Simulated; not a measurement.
# Structure of YI₃

YI₃ (space group Pm3̄m, No. 221), a = 5.879 Å. The picture shows the structure after relaxing cell and atoms with LDA.

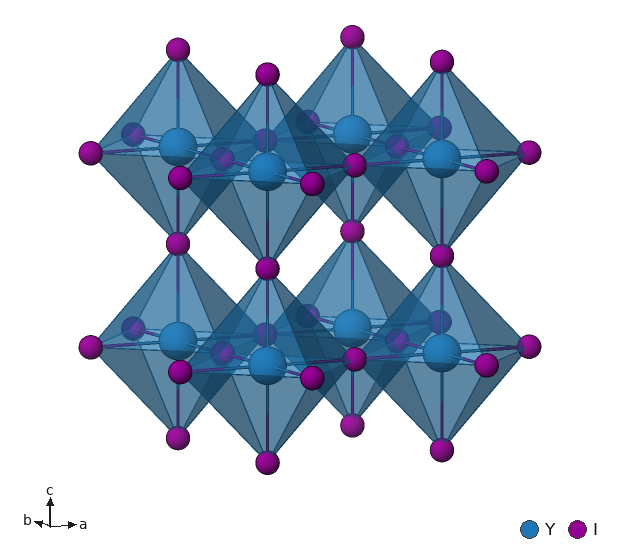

The Y atoms sit inside the shaded polyhedra. The frame is the conventional cell. Atoms beyond the cell are drawn where they complete the neighbours of those inside.

Each Y has six I neighbours, 2.94 Å away, at the corners of a regular octahedron. The YI₆ octahedra share corners with one another. Each I is bound to two Y. The bonds link all atoms into one three-dimensional net.

The conventional cell holds 1 formula unit in 203.2 Å³, which makes a density of 3.84 g/cm³. This arrangement was built for the calculation; it isn't taken from a measured crystal.

Run time: 3.6 s on 4 threads of Arm Neoverse V2, shared host (cell relaxation, LDA, YI3, 4 atoms, k-mesh 4×4×4, cutoff 420 eV).
